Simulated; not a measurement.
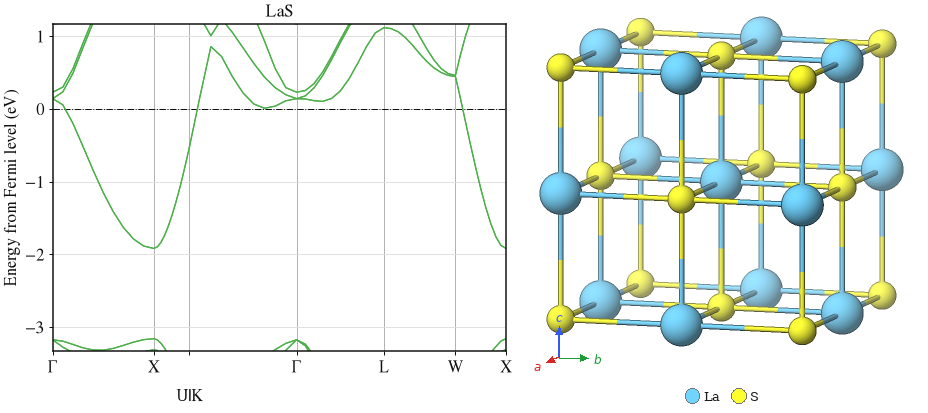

Band structure, beside the structure. Energies are counted from the Fermi level.

System: LaS, space group Fm-3m, 2 atoms in the cell, rocksalt type.

```
La S
1.0
     0.00000    2.92100    2.92100
     2.92100    0.00000    2.92100
     2.92100    2.92100    0.00000
La S
1 1
Direct
  0.50000 0.50000 0.50000
  0.00000 0.00000 0.00000
```

Method: DFT PBEsol, spin-orbit coupling, plane waves, PAW, 8×8×8 k mesh, Gaussian smearing of 0.05 eV.

> Is there a gap at the Fermi level?

A metal: 2 spinor bands cross the Fermi level along this path (the two partners of a degenerate pair count as two).

Time and hardware: the PBEsol single point with spin-orbit coupling behind this took 13 s on 4 threads of AMD EPYC 7R43 (Zen 3). Shared host; development build.
